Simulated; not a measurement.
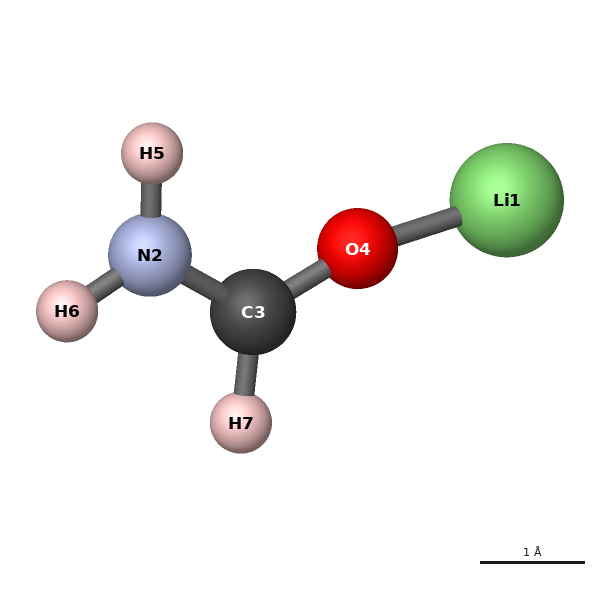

The picture comes from a calculation with the program.

Numbered structure. Charge +1, singlet. Geometry: a pair of rigid molecules at a changed separation.

### What is the geometry at N2?

N2 has 3 neighbours (C3 at 1.31, H5 at 1.01, H6 at 1.01 Å); the arrangement is trigonal planar.

### How are the neighbours of atom 3 arranged?

C3 has 3 neighbours (N2 at 1.31, O4 at 1.24, H7 at 1.10 Å); the arrangement is trigonal planar.

### Which bond is the longest?

Li1–O4, 1.640 Å.

The PBE-D4/def2-TZVPPD run behind this (7 atoms in its input) took 2.2 s of wall time on 2 threads of Arm Neoverse V1. The host was shared, so the time is rough. The program was a development build.
